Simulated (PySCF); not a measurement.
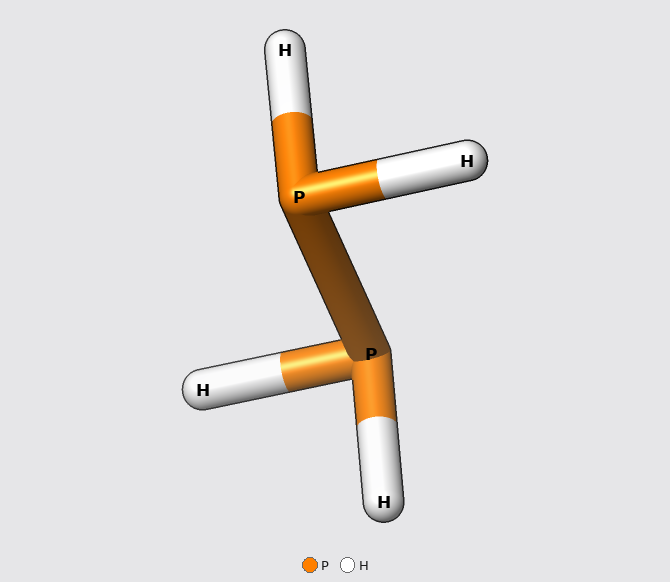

Stick drawing of a structure.

Computed geometry: PBE0-D3(BJ)/def2-SVP optimisation. No frequency run is at hand to confirm it as a minimum.

> Count the atoms of each element.

P₂H₄, 6 atoms: 2 phosphorus and 4 hydrogen.

> How many bonds of each kind are drawn?

4 P–H, 1 P–P.

> Give a SMILES string for it.

PP

The PBE0-D3(BJ)/def2-SVP geometry optimisation behind this (6 atoms in its input) took 3.6 s (wall time) on one thread (processor not recorded).
